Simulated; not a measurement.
# Calculations on MgN$_{2}$H$_{7}$Cl

Part 1: Relaxation

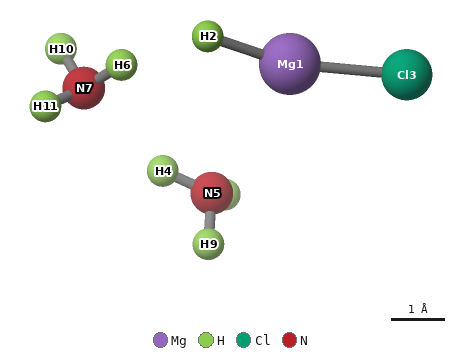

Starting structure of MgN2H7Cl. A ball-and-stick model, seen at a tilt.

The run was meant to prepare an end point of a later path (reaction) calculation, from a guessed geometry; whether the relaxed structure still is that end point isn't judged here.

Computed with UKS B3LYP/6-31G* in the program.

Input file:
```yaml
crystal:
  periodic: [false, false, false]
  atoms:
    - { symbol: Mg, position_ang: [-0.948246, -2.024162, -0.985387] }
    - { symbol: H, position_ang: [-0.157091, -0.870058, -1.982589] }
    - { symbol: Cl, position_ang: [-1.975147, -3.89471, -0.36425] }
    - { symbol: H, position_ang: [0.281208, 0.570727, 1.197635] }
    - { symbol: "N", position_ang: [0.020016, -0.248502, 1.748959] }
    - { symbol: H, position_ang: [0.401877, 0.861763, -1.354403] }
    - { symbol: "N", position_ang: [0.629699, 1.691139, -0.796943] }
    - { symbol: H, position_ang: [-0.720701, 0.032271, 2.385477] }
    - { symbol: H, position_ang: [0.818303, -0.511805, 2.322279] }
    - { symbol: H, position_ang: [0.055494, 2.456629, -1.152622] }
    - { symbol: H, position_ang: [1.594689, 1.936508, -1.018357] }
magnetization:
  spin_polarized: true
basis:
  gaussian: { orbitals: "6-31G*" }
hamiltonian:
  xc: b3lyp
relax:
  f_tol: 0.03
  max_steps: 50
```

Command:
```bash
dft run input.yaml --threads 2 --pin off --max-ram 3072MiB --backend cpu --events-out ev --progress --plain --runs-dir out
```

**Predict the outcome.**

The largest move after the best rigid fit is that of Cl3, 0.89 Å. Largest moves by element: Cl 0.89 Å, H 0.67 Å, Mg 0.66 Å, N 0.62 Å. Some distances before and after: Mg1–N5 3.401 → 2.152 Å, Mg1–H4 3.607 → 2.646 Å, Mg1–Cl3 2.222 → 2.257 Å, H4–N5 1.021 → 1.043 Å. New bonds form, among them: Mg1–N5 (3.40 → 2.15 Å). Among the angles between lasting bonds that change: H2–Mg1–Cl3 160.1° → 142.8°. Over 12 geometry steps the energy falls by 23.3 kcal/mol. Largest force component: 0.4 eV/Å at the start, 0.0061 eV/Å at the end. The run took 29 s on 2 threads of AMD EPYC 9R14 (Zen 4) (shared host), peak memory 0.24 GiB.

The structure at the end:

```xyz
11

Mg   -0.7054   -1.7336   -0.4405
H    -0.2155   -1.0028   -1.9385
Cl   -1.7645   -3.5293    0.4229
H     0.1878    0.4510    0.7549
N    -0.1350   -0.4430    1.1841
H     0.4968    1.0523   -1.3986
N     0.6742    1.7090   -0.6336
H    -0.8983   -0.2389    1.8305
H     0.6252   -0.8090    1.7591
H     0.0932    2.5277   -0.8111
H     1.6415    2.0162   -0.7294
```

The end point in the same view:

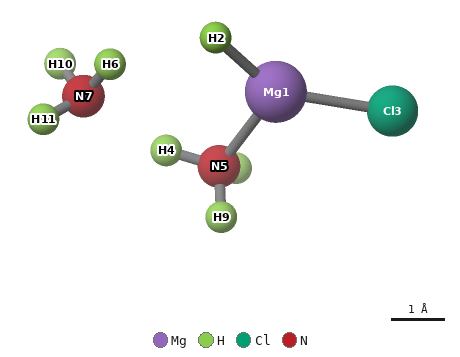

Part 2: Relaxation

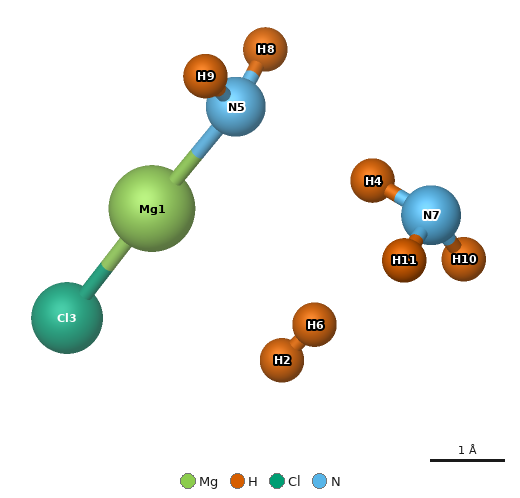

MgN$_{2}$H$_{7}$Cl, before the relaxation. A ball-and-stick model, seen at a tilt.

The run was meant to prepare an end point of a later path (reaction) calculation, from a guessed geometry; whether the relaxed structure still is that end point isn't judged here.

These are results of an electronic-structure code, UKS B3LYP/6-31G*, not measurements.

Input file:
```yaml
crystal:
  periodic: [false, false, false]
  atoms:
    - { symbol: Mg, position_ang: [-0.936248, -2.05702, 0.416647] }
    - { symbol: H, position_ang: [0.011233, -0.411345, -1.932088] }
    - { symbol: Cl, position_ang: [-1.876379, -3.622495, -0.823632] }
    - { symbol: H, position_ang: [0.459369, 1.280153, 0.257594] }
    - { symbol: "N", position_ang: [-0.116898, -0.544723, 1.562284] }
    - { symbol: H, position_ang: [0.171567, 0.136692, -1.532307] }
    - { symbol: "N", position_ang: [0.734041, 2.059918, -0.343233] }
    - { symbol: H, position_ang: [-0.702537, -0.139566, 2.2913] }
    - { symbol: H, position_ang: [0.789707, -0.718341, 1.995086] }
    - { symbol: H, position_ang: [-0.043488, 2.262916, -0.966721] }
    - { symbol: H, position_ang: [1.509733, 1.75361, -0.925131] }
magnetization:
  spin_polarized: true
basis:
  gaussian: { orbitals: "6-31G*" }
hamiltonian:
  xc: b3lyp
relax:
  f_tol: 0.03
  max_steps: 50
```

Command:
```bash
dft run input.yaml --threads 2 --pin off --max-ram 3072MiB --backend cpu --events-out ev --progress --plain --runs-dir out
```

What does the optimiser find from here?

The largest move after the best rigid fit is that of H2, 0.43 Å. Largest moves by element: H 0.43 Å, Cl 0.23 Å, Mg 0.20 Å, N 0.15 Å. Among the contacts that change: Mg1–N5 2.067 → 1.906 Å, H2–H6 0.697 → 0.747 Å. Among the angles between lasting bonds that change: Mg1–N5–H8 117.4° → 122.6°, Mg1–N5–H9 117.6° → 122.6°. The energy falls by 0.263 eV in 7 accepted moves (8 points after the start). Largest force component: 1.8 eV/Å at the start, 0.0041 eV/Å at the end. The line search rejected the trial step at point 3 of the run, counted from 0. Cost: 21 s on 2 threads of AMD EPYC 9R14 (Zen 4), with other jobs on the host, peak memory 0.25 GiB.

Step by step:

```
step  E − E(0), eV  largest force component, eV/Å      note
   0        0.0000                         1.8030          
   1       -0.2175                         0.5600          
   2       -0.2469                         0.2484          
   3       -0.2469                         0.4363  rejected
   4       -0.2554                         0.1976          
   5       -0.2588                         0.1408          
   6       -0.2629                         0.0586          
   7       -0.2632                         0.0379          
   8       -0.2634                         0.0041
```

The structure at the end:

```xyz
11

Mg   -0.8450   -1.8797    0.3761
H    -0.1805   -0.7809   -2.0526
Cl   -1.7421   -3.4474   -0.8961
H     0.4680    1.2871    0.3644
N    -0.1233   -0.5463    1.5313
H     0.0397   -0.1859   -1.6575
N     0.7613    2.0948   -0.1957
H    -0.6910   -0.0392    2.2057
H     0.8077   -0.6169    1.9345
H    -0.0156    2.3314   -0.8112
H     1.5208    1.7827   -0.7991
```

The end point in the same view:

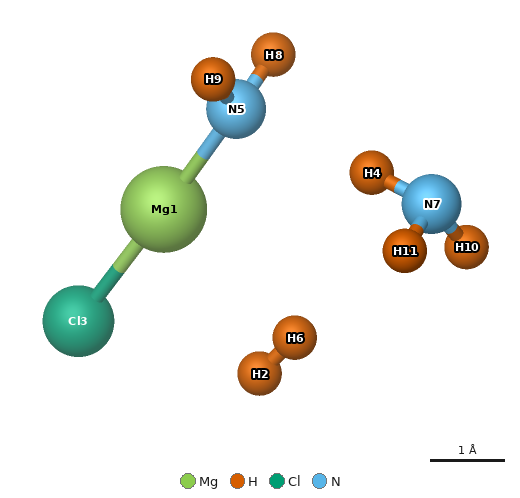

Part 3: Path

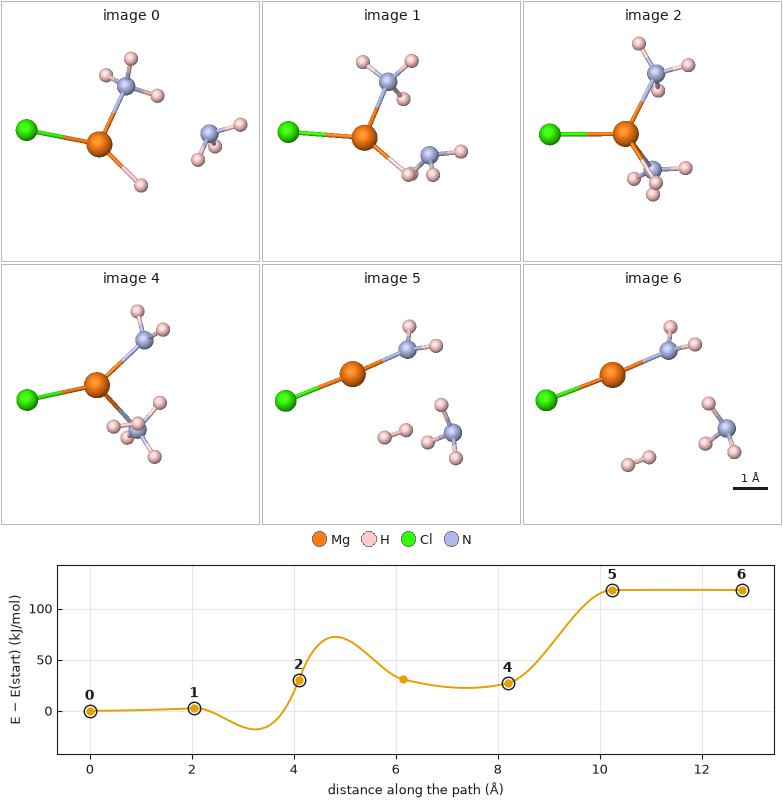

A search for the minimum-energy path of MgN$_{2}$H$_{7}$Cl by the nudged elastic band. Images are numbered from 0 (start) to 6 (end). The picture is a ball-and-stick view, seen at a tilt.

Theory: UKS B3LYP/6-31G*. Set-up: 5 movable images; climbing image; force threshold 0.05 eV/Å; iteration limit 60; starting path through a guess of the saddle point.

### What happens along the path, and what is the barrier?

Breaking: 2 H–N (1.02–1.04 → 2.25–2.80 Å), H–Mg (1.74 → 2.75 Å). Forming: H–H (2.24 → 0.75 Å), H–N (1.94 → 1.03 Å). Relative to the start the highest point is image 6 at +118.1 kJ/mol and the end lies at +118.1 kJ/mol, but the profile dips to +27.1 kJ/mol at image 4 on the way, so there is an intermediate minimum on the way. The band converged in 43 iterations. The largest component of the band force went from 5.8 to 0.047 eV/Å.

Cost: 7.4 min on 2 threads of AMD EPYC 9R14 (Zen 4) (shared host), peak memory 0.25 GiB.
